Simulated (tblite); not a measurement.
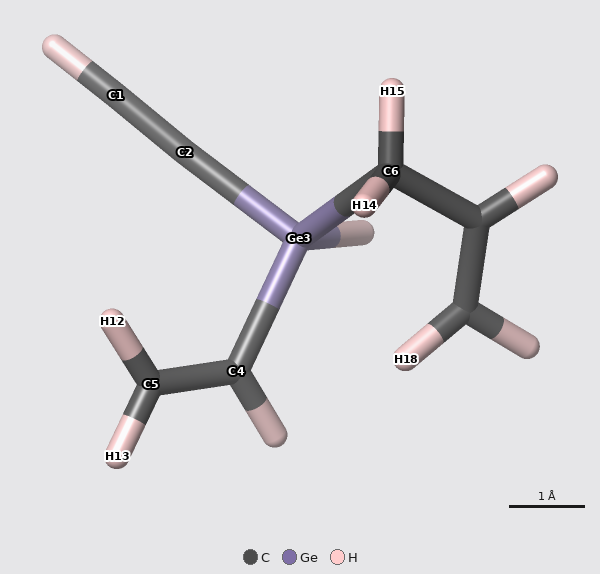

*The structure (stick view, seen at a tilt; atoms are numbered from 1 in the order of the input). Sticks mark near contacts.*

Bond lengths as drawn: C–C 1.20 to 1.47 Å, C–Ge 1.95 to 2.37 Å, C–H 1.05 to 1.08 Å and Ge–H 1.52 Å.

# Relaxed scan, with input and output: C7H10Ge

System: C7H10Ge, SMILES C#[C][Ge@H]([CH]=C)[CH2]C=C.
Method: GFN2-xTB relaxed scan under a harmonic restraint, gas phase (tblite 0.8.0).

The input
```
{"job": {"xc": "GFN2-xTB", "basis": "xTB", "coordinate": [["d", [2, 5], 1], ["d", [2, 7], -1]], "kind": "drive"}, "charge": 0, "multiplicity": 1}
C     -1.734694     3.030417    -0.307548
C     -1.130794     1.996597    -0.434736
Ge    -0.078753     0.357626    -0.538717
C     -1.439225    -1.059764    -0.341509
C     -2.448129    -0.968427     0.506574
C      1.654844     0.444963     1.079543
C      2.401455    -0.421602     0.150334
C      1.727566    -1.358323    -0.510699
H     -2.284243     3.926270    -0.225161
H      0.527861     0.391009    -1.928305
H     -1.338681    -1.936811    -0.969874
H     -2.566958    -0.102375     1.139204
H     -3.199872    -1.738705     0.602657
H      1.315379    -0.029604     1.990964
H      2.064959     1.430588     1.248135
H      3.413056    -0.153816    -0.126245
H      2.245254    -2.005513    -1.207450
H      0.810430    -1.771433    -0.129557
```

The first line tells a small driver script what to run in tblite; the rest is the geometry in Å.

Machine: 1 CPU thread, shared host.

Run as:
```bash
OMP_NUM_THREADS=1 python <driver script> task.json out
```

Output
```
point  coordinate     E/eV
  0     -0.086     -592.66397
  1      0.291     -592.80224
  2      0.437     -593.41803
  3      0.573     -593.66802
  4      0.708     -593.86997
  5      0.843     -594.03870
  6      0.977     -594.14816
  7      1.114     -594.22254
  8      1.251     -594.24663
```

Key numbers

| quantity | value |
| --- | --- |
| outcome | converged |
| wall time | 3.9 s |
| peak memory | 0.2 GiB |

Hardware used: one thread of Arm Neoverse N1. The machine was shared with other jobs.
